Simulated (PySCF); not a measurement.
# Energy and gradient calculation, with input and output: CH3NO

CH3NO, SMILES NC=O, computed with HF/STO-3G, RHF (PySCF 2.14.0).

The geometry comes from this level: PBE0-D4/def2-TZVP. Figures and captions count atoms from 1; the log counts them from 0 in places.

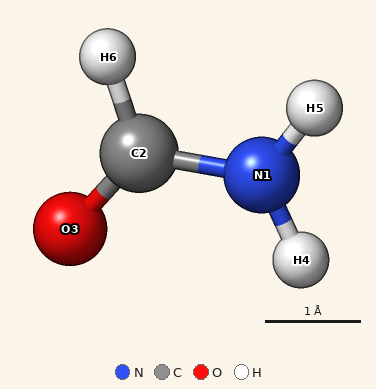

The input geometry (ball-and-stick view, seen at a tilt; atoms are numbered from 1 in the order of the input). Bond lengths as drawn: C–H 1.11 Å, C–N 1.35 Å, C–O 1.21 Å and H–N 1.00 to 1.01 Å.

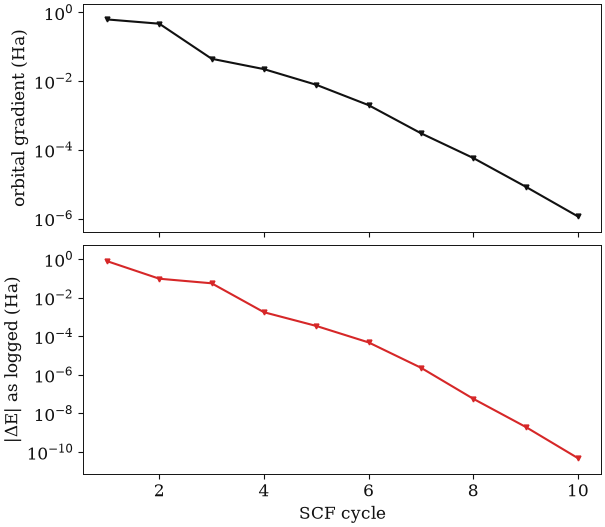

Convergence of the self-consistent field: orbital gradient and size of the energy change against the SCF cycle. The residual falls at every step.

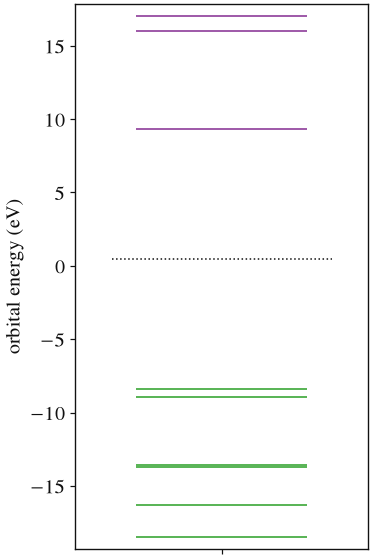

Orbital energies near the frontier; the dotted line parts filled from empty levels, and levels within 0.02 eV of each other stand side by side. Highest filled −8.41 eV, lowest empty 9.31 eV, 17.72 eV apart.

The input that produced these results follows, with the program's output.

## Input (run.py)
```python
# NC=O
import pyscf.grad
from pyscf import gto, scf

molecule = gto.M(
    atom='input.xyz',
    basis='sto-3g',
    verbose=4,
    max_memory=1860,
    charge=0,
)

mf = scf.RHF(molecule)
mf.conv_tol = 1e-10
mf.kernel()
if not mf.converged:
    mf = mf.newton().run(mf.mo_coeff, mf.mo_occ)

etot = mf.e_tot
print(f'total energy: {etot:.8f} hartree')
grad = mf.Gradients().kernel()
mf.analyze()
```

## File input.xyz
```
6
CH3NO
N      0.135720    -0.591040    -0.333010
C     -0.134250     0.561630     0.317700
O     -1.227890     0.902670     0.694540
H     -0.614220    -1.231790    -0.531520
H      1.068760    -0.819560    -0.622490
H      0.771890     1.178090     0.474790
```

Command:
```bash
OMP_NUM_THREADS=1 python run.py
```

## Output
```
PySCF version 2.14.0

[INPUT] num. atoms = 6
[INPUT] num. electrons = 24
[INPUT] charge = 0
[INPUT] spin (= nelec alpha-beta = 2S) = 0
[INPUT] symmetry False subgroup None
[INPUT] Mole.unit = angstrom
[INPUT] Symbol           X                Y                Z      unit          X                Y                Z       unit  Magmom
[INPUT]  1 N      0.135720000000  -0.591040000000  -0.333010000000 AA    0.256473629626  -1.116903728663  -0.629297696741 Bohr   0.0
[INPUT]  2 C     -0.134250000000   0.561630000000   0.317700000000 AA   -0.253695732223   1.061326883339   0.600365989774 Bohr   0.0
[INPUT]  3 O     -1.227890000000   0.902670000000   0.694540000000 AA   -2.320375811092   1.705799080861   1.312490382555 Bohr   0.0
[INPUT]  4 H     -0.614220000000  -1.231790000000  -0.531520000000 AA   -1.160707580230  -2.327745742978  -1.004427229729 Bohr   0.0
[INPUT]  5 H      1.068760000000  -0.819560000000  -0.622490000000 AA    2.019663692890  -1.548743942649  -1.176335615281 Bohr   0.0
[INPUT]  6 H      0.771890000000   1.178090000000   0.474790000000 AA    1.458660698291   2.226267450089   0.897223066682 Bohr   0.0

nuclear repulsion = 71.5344790882602
number of shells = 12
number of NR pGTOs = 54
number of NR cGTOs = 18
basis = sto-3g
ecp = {}

******** <class 'pyscf.scf.hf.RHF'> ********
method = RHF
initial guess = minao
damping factor = 0
level_shift factor = 0
DIIS = <class 'pyscf.scf.diis.CDIIS'>
diis_start_cycle = 1
diis_space = 8
diis_damp = 0
SCF conv_tol = 1e-10
SCF conv_tol_grad = None
SCF max_cycles = 50
direct_scf = True
direct_scf_tol = 1e-13
Set gradient conv threshold to 1e-05
Initial guess from minao.
init E= -167.320813456696
  HOMO = -0.26326841815684  LUMO = 0.183338569763396  gap/eV = 12.15280
cycle= 1 E= -166.529477576345  delta_E= 0.791  |g|= 0.628  |ddm|= 3.17
  HOMO = -0.12808431968733  LUMO = 0.346237165729343  gap/eV = 12.90695
cycle= 2 E= -166.626304572254  delta_E= -0.0968  |g|= 0.471  |ddm|= 1.39
  HOMO = -0.28608841839094  LUMO = 0.341605465693712  gap/eV = 17.08042
cycle= 3 E= -166.682439016348  delta_E= -0.0561  |g|= 0.0449  |ddm|= 0.556
  HOMO = -0.311769773194686  LUMO = 0.343194457815828  gap/eV = 17.82248
cycle= 4 E= -166.684207954907  delta_E= -0.00177  |g|= 0.0224  |ddm|= 0.125
  HOMO = -0.309501718207592  LUMO = 0.341485447984866  gap/eV = 17.71426
cycle= 5 E= -166.684552151609  delta_E= -0.000344  |g|= 0.00784  |ddm|= 0.0618
  HOMO = -0.308495239000888  LUMO = 0.34192438204697  gap/eV = 17.69882
cycle= 6 E= -166.684600236888  delta_E= -4.81e-05  |g|= 0.002  |ddm|= 0.0262
  HOMO = -0.309137938347947  LUMO = 0.342052749255866  gap/eV = 17.71980
cycle= 7 E= -166.68460258187  delta_E= -2.34e-06  |g|= 0.000304  |ddm|= 0.0061
  HOMO = -0.30908779860027  LUMO = 0.34193240947146  gap/eV = 17.71516
cycle= 8 E= -166.684602639348  delta_E= -5.75e-08  |g|= 5.78e-05  |ddm|= 0.000851
  HOMO = -0.309085546783662  LUMO = 0.341959695709196  gap/eV = 17.71584
cycle= 9 E= -166.684602641358  delta_E= -2.01e-09  |g|= 8.48e-06  |ddm|= 0.000175
  HOMO = -0.309084165273596  LUMO = 0.341956380609364  gap/eV = 17.71572
cycle= 10 E= -166.684602641406  delta_E= -4.8e-11  |g|= 1.15e-06  |ddm|= 2.17e-05
  HOMO = -0.309084040134736  LUMO = 0.341956521102609  gap/eV = 17.71572
Extra cycle  E= -166.684602641406  delta_E= -5.68e-13  |g|= 4.42e-07  |ddm|= 2.1e-06
converged SCF energy = -166.684602641406
total energy: -166.68460264 hartree

******** <class 'pyscf.grad.rhf.Gradients'> for <class 'pyscf.scf.hf.RHF'> ********
unit = Eh/Bohr
--------------- RHF gradients ---------------
         x                y                z
0 N    -0.0083069984     0.0388542694     0.0217665938
1 C    -0.0150848149    -0.0466483541    -0.0216034907
2 O     0.0297143331    -0.0083973557    -0.0097851528
3 H     0.0045572908     0.0087563820     0.0037512818
4 H    -0.0094879666     0.0053050736     0.0045059231
5 H    -0.0013918440     0.0021299849     0.0013648448
----------------------------------------------
**** SCF Summaries ****
Total Energy =                        -166.684602641406315
Nuclear Repulsion Energy =              71.534479088260184
One-electron Energy =                 -370.663236737884631
Two-electron Energy =                  132.444155008218132
Two-electron Coulomb Energy =          153.702668936237615
DFT Exchange-Correlation Energy =      -21.258513928019482
HOMO-LUMO gap [eV] =                    17.715716026506854
**** MO energy ****
MO #1   energy= -20.2283864906263  occ= 2
MO #2   energy= -15.3500661174003  occ= 2
MO #3   energy= -11.1535411661142  occ= 2
MO #4   energy= -1.31892944827304  occ= 2
MO #5   energy= -1.13826149010386  occ= 2
MO #6   energy= -0.779699447385306 occ= 2
MO #7   energy= -0.680260984552744 occ= 2
MO #8   energy= -0.598168406642134 occ= 2
MO #9   energy= -0.50491349256779  occ= 2
MO #10  energy= -0.498437770823732 occ= 2
MO #11  energy= -0.327714641950046 occ= 2
MO #12  energy= -0.309084040134736 occ= 2
MO #13  energy= 0.341956521102609  occ= 0
MO #14  energy= 0.587731135952686  occ= 0
MO #15  energy= 0.626602072827831  occ= 0
MO #16  energy= 0.736535923509008  occ= 0
MO #17  energy= 0.858584532656446  occ= 0
MO #18  energy= 1.03241020363889   occ= 0
 ** Mulliken pop on meta-lowdin orthogonal AOs  **
 ** Mulliken pop  **
pop of  0 N 1s            1.99986
pop of  0 N 2s            1.22216
pop of  0 N 2px           1.12883
pop of  0 N 2py           1.26315
pop of  0 N 2pz           1.66014
pop of  1 C 1s            1.99989
pop of  1 C 2s            1.00750
pop of  1 C 2px           0.96310
pop of  1 C 2py           0.92417
pop of  1 C 2pz           0.90778
pop of  2 O 1s            1.99991
pop of  2 O 2s            1.74880
pop of  2 O 2px           1.41784
pop of  2 O 2py           1.70853
pop of  2 O 2pz           1.35276
pop of  3 H 1s            0.85191
pop of  4 H 1s            0.85502
pop of  5 H 1s            0.98866
 ** Mulliken atomic charges  **
charge of    0N =     -0.27414
charge of    1C =      0.19757
charge of    2O =     -0.22784
charge of    3H =      0.14809
charge of    4H =      0.14498
charge of    5H =      0.01134
Dipole moment(X, Y, Z, Debye):  2.06561, -1.49354, -1.15686
```

## Results in brief

```tsv
quantity	value
outcome	converged
total energy	−166.684603 hartree
basis functions	18
largest force	2.755 eV/Å
HOMO	−8.41 eV
LUMO	9.31 eV
dipole moment	2.80 D
hardware	1 thread of Arm Neoverse V1, 24 GiB of memory available, shared host
wall time	1 s
peak memory	0.12 GiB
```
